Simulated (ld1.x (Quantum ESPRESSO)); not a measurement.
# Pseudopotential generation for palladium: PAW, LDA (PW92)

Task: generate the file, and judge it by its errors in other configurations, its logarithmic derivatives, its ghosts and its cutoff.

Method: ld1.x (Quantum ESPRESSO) 7.5, LDA (PW92), scalar-relativistic.

**1. Settings**

The settings as typed:

| Item | Value |
| --- | --- |
| element | palladium (Pd, Z = 46) |
| type | PAW |
| frozen core | [Ar] 3d10 |
| valence charge | 18 |
| reference configuration | 4s2 4p6 4d10 5s0 5p0 |
| partial waves | 4s (bound): rcut 1.45, rcutus 1.55 bohr; 5s (bound, empty): rcut 1.45, rcutus 1.55 bohr; 4p (bound): rcut 1.40, rcutus 1.65 bohr; 5p (bound, empty): rcut 1.40, rcutus 1.65 bohr; 4d (bound): rcut 1.15, rcutus 1.45 bohr; 4d channel at 0.3 Ry: rcut 1.15, rcutus 1.45 bohr |
| local potential | all-electron potential smoothed inside 1.50 bohr (lloc = -1) |
| core correction | Bessel-smoothed model core inside 0.85 bohr |
| augmentation charge | PSQ, inside the norm-conserving radii |

An earlier all-electron run gives the scale for the radii.

All-electron outer shells of the reference configuration (LDA (PW92), scalar-relativistic, ld1.x):

```csv
shell,level (eV),outermost node (bohr),outermost maximum (bohr)
3p,-515.81,0.15,0.34
3d,-325.95,–,0.28
4s,-85.44,0.45,0.85
4p,-51.36,0.46,0.91
4d,-4.31,0.45,1.10
5s,-3.61,1.15,2.64
5p,-0.36,1.31,4.09
```

**2. Generation**

The input, Pd.in:

```
 &input
   title='Pd', zed=46., rel=1, dft='PW', iswitch=3,
   config='[Kr] 4d10 5s0 5p0',
   nld=3, rlderiv=1.80, eminld=-8.0, emaxld=5.0, deld=0.04
 /
 &inputp
   pseudotype=3, lpaw=.true., tm=.true., lloc=-1, rcloc=1.50,
   nlcc=.true., new_core_ps=.true., rcore=0.85,
   which_augfun='PSQ', rmatch_augfun_nc=.true.,
   file_pseudopw='Pd.UPF', file_wfcaegen='ae.wfc', file_wfcncgen='nc.wfc', file_beta='beta', file_chi='chi', file_wfcusgen='us.wfc'
 /
6
4S  1  0   2.00   0.00  1.45  1.55  0.0
5S  2  0   0.00   0.00  1.45  1.55  0.0
4P  2  1   6.00   0.00  1.40  1.65  0.0
5P  3  1   0.00   0.00  1.40  1.65  0.0
4D  3  2  10.00   0.00  1.15  1.45  0.0
4D  3  2   0.00   0.30  1.15  1.45  0.0
 &test
   configts(1)='4s2 4p6 4d10 5s0 5p0'
 /
```

On the command line:

```sh
$ ld1.x < Pd.in > Pd.out
```

Output in Pd.out (without the banner and most projector matrices):

```text
     Program LD1 v.7.5
     --------------------------- All-electron run ----------------------------

     Pd
     scalar relativistic calculation

     atomic number is 46.00
     dft =PW   lsd =0 sic =0 latt =0  beta=0.20 tr2=1.0E-14
     Exchange-correlation= PW
                           (   1   4   0   0   0   0   0)
     mesh =1235 r(mesh) =  99.12271 a.u. xmin = -7.00 dx = 0.01250
     1 Ry =  13.60569312 eV, c = 137.03599908

     n l     nl                  e(Ry)          e(Ha)          e(eV)
     1 0     1S 1( 2.00)     -1773.9457      -886.9729    -24135.7613
     2 0     2S 1( 2.00)      -259.0623      -129.5312     -3524.7222
     2 1     2P 1( 6.00)      -232.4204      -116.2102     -3162.2412
     3 0     3S 1( 2.00)       -46.6687       -23.3343      -634.9597
     3 1     3P 1( 6.00)       -37.9114       -18.9557      -515.8106
     4 0     4S 1( 2.00)        -6.2794        -3.1397       -85.4351
     4 1     4P 1( 6.00)        -3.7750        -1.8875       -51.3609
     3 2     3D 1(10.00)       -23.9566       -11.9783      -325.9455
     4 2     4D 1(10.00)        -0.3167        -0.1583        -4.3088
     5 0     5S 1( 0.00)        -0.2654        -0.1327        -3.6110
     5 1     5P 1( 0.00)        -0.0262        -0.0131        -0.3558

     final scf error:  7.1E-15 reached in  22 iterations

     Etot =  -10082.265343 Ry,   -5041.132671 Ha, -137176.208239 eV

     Ekin =   10454.993251 Ry,    5227.496626 Ha,  142247.429781 eV
     Encl =  -24372.689635 Ry,  -12186.344817 Ha, -331607.335754 eV
     Eh   =    4113.626928 Ry,    2056.813464 Ha,   55968.745600 eV
     Exc  =    -278.195887 Ry,    -139.097943 Ha,   -3785.047866 eV

     normalization and overlap integrals

     s(1S/1S) =  1.000000  <r> =   0.0319  <r2> =    0.0014  r(max) =   0.0207
     s(2S/2S) =  1.000000  <r> =   0.1385  <r2> =    0.0226  r(max) =   0.1175
     s(2P/2P) =  1.000000  <r> =   0.1207  <r2> =    0.0178  r(max) =   0.0938
     s(3S/3S) =  1.000000  <r> =   0.3800  <r2> =    0.1652  r(max) =   0.3443
     s(3P/3P) =  1.000000  <r> =   0.3792  <r2> =    0.1671  r(max) =   0.3358
     s(4S/4S) =  1.000000  <r> =   0.9458  <r2> =    1.0157  r(max) =   0.8469
     s(4P/4P) =  1.000000  <r> =   1.0435  <r2> =    1.2525  r(max) =   0.9129
     s(3D/3D) =  1.000000  <r> =   0.3579  <r2> =    0.1529  r(max) =   0.2819
     s(4D/4D) =  1.000000  <r> =   1.5913  <r2> =    3.2499  r(max) =   1.1012
     s(5S/5S) =  1.000000  <r> =   3.3549  <r2> =   13.1531  r(max) =   2.6415
     s(5P/5P) =  1.000000  <r> =   5.9719  <r2> =   45.2055  r(max) =   4.0913

     ------------------------ End of All-electron run ------------------------

     --------------------- Generating PAW atomic setup --------------------

      Generating local potential from pseudized AE potential:
      Matching radius rcloc =   1.5000

      Local pseudo, rcloc= 1.486 Estimated cut-off energy=    11.54 Ry

      Computing core charge for nlcc:

       r > 0.86 : true rho core
      Core charge pseudized with two Bessel functions
      Integrated core pseudo-charge :   5.56
      Wfc-us  4S rcutus= 1.563  Estimated cut-off energy=    22.63 Ry
      Wfc-us  5S rcutus= 1.563  Estimated cut-off energy=    45.62 Ry
      Wfc-us  4P rcutus= 1.643  Estimated cut-off energy=    31.49 Ry
      Wfc-us  5P rcutus= 1.643  Estimated cut-off energy=    57.70 Ry
      Wfc-us  4D rcutus= 1.450  Estimated cut-off energy=    54.16 Ry
      Wfc-us  4D rcutus= 1.450  Estimated cut-off energy=    56.09 Ry

     Required augmentation: PSQ   radius:    1.650000

     Q pseudized with Bessel functions
     Expected ecutrho=     393.3707 due to l1=  2   l2=  2

     Estimated PAW energy = -502.141294 Ryd

     The PAW screened D coefficients
     8.51629     4.05309     0.00000     0.00000     0.00000     0.00000
     4.05309     1.54634     0.00000     0.00000     0.00000     0.00000
     0.00000     0.00000    -0.17965     0.42530     0.00000     0.00000
     0.00000     0.00000     0.42530     0.06785     0.00000     0.00000
     0.00000     0.00000     0.00000     0.00000    -0.47082    -0.33177
     0.00000     0.00000     0.00000     0.00000    -0.33177    -0.23202

     The PAW descreened D coefficients (US)
     2.26844    -0.15587     0.00000     0.00000     0.00000     0.00000
    -0.15587    -0.41419     0.00000     0.00000     0.00000     0.00000
     0.00000     0.00000     5.69672    -0.23862     0.00000     0.00000
     0.00000     0.00000    -0.23862    -0.39584     0.00000     0.00000
     0.00000     0.00000     0.00000     0.00000     2.20975     0.71569
     0.00000     0.00000     0.00000     0.00000     0.71569     0.51931

     ------------------- End of pseudopotential generation -------------------

     [... the all-electron block is printed once more ...]


     Computing logarithmic derivative in   1.80422
     Computing logarithmic derivative in   1.80422
     Computing the partial wave expansion
     R is outside the sphere for l=    0 j= 0.00
     R is outside the sphere for l=    0 j= 0.00
     R is outside the sphere for l=    1 j= 0.00
     R is outside the sphere for l=    1 j= 0.00
     R is outside the sphere for l=    2 j= 0.00
     R is outside the sphere for l=    2 j= 0.00

     ---------------------- Testing the pseudopotential ----------------------

     Pd
     scalar relativistic calculation

     atomic number is 46.00   valence charge is 18.00
     dft = SLA  PW   NOGX NOGC   lsd =0 sic =0 latt =0  beta=0.20 tr2=1.0E-14
     mesh =1235 r(mesh) =  99.12271 xmin = -7.00 dx = 0.01250

     n l     nl             e AE (Ry)        e PS (Ry)    De AE-PS (Ry)
     1 0     4S   1( 2.00)       -6.27937       -6.27936       -0.00000
     2 1     4P   1( 6.00)       -3.77496       -3.77496        0.00000
     3 2     4D   1(10.00)       -0.31669       -0.31669        0.00000
     2 0     5S   1( 0.00)       -0.26540       -0.26540       -0.00000
     3 1     5P   1( 0.00)       -0.02615       -0.02617        0.00001

     eps = 1.1E-15  iter =  8

     Etot =  -10082.265343 Ry,   -5041.132671 Ha, -137176.208239 eV
     Etotps =  -502.141309 Ry,    -251.070654 Ha,   -6831.980548 eV

     Ekin =     347.712011 Ry,     173.856005 Ha,    4730.862916 eV
     Encl =    -797.675208 Ry,    -398.837604 Ha,  -10852.924090 eV
     Ehrt =     226.017772 Ry,     113.008886 Ha,    3075.128447 eV
     Ecxc =    -278.195884 Ry,    -139.097942 Ha,   -3785.047821 eV
     (Ecc =     -14.118014 Ry,      -7.059007 Ha,    -192.085369 eV)

     ---------------------- End of pseudopotential test ----------------------
```

Run time: 3.5 s. Hardware: 1 thread of Neoverse-V2, shared host. This counts the later configuration tests of the new file too.

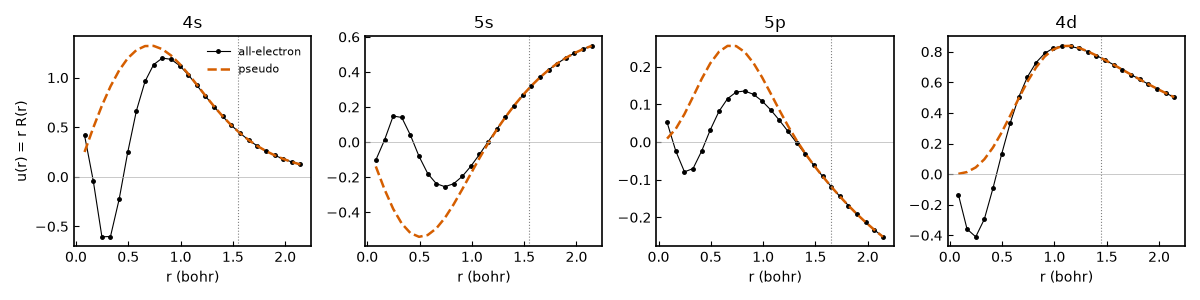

Bound waves of the atom and their pseudo partners (4s, 5s, 5p, 4d), with the matching radii dotted. The curves join 26 sampled radii, too few to resolve the innermost nodes.

(Part 1 of 2 ends here.)
